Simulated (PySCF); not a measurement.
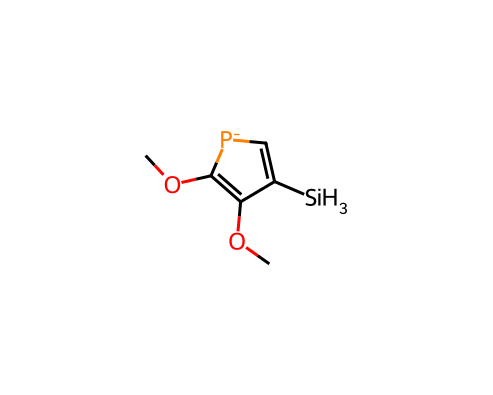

Charge −1, singlet. The computed structure is the end point of a GFN2-xTB optimisation. No frequency run is at hand to confirm it as a minimum. Properties computed with PBE0/pcSseg-1, gas phase (PySCF 2.14.0).

Computed properties:

The species is C₆H₁₀O₂PSi⁻ (`COc1[p-]cc([SiH3])c1OC`).
- HOMO energy (Kohn–Sham orbital): −0.86 eV

The geometry is semi-empirical. Around P, Si such bond lengths and angles can be off by a tenth of an ångström or more and by several degrees, and values that hang on the shape move with them.

Time and hardware: the PBE0/pcSseg-1 NMR shielding run behind this (20 atoms in its input) took 98 s on one thread (processor not recorded).
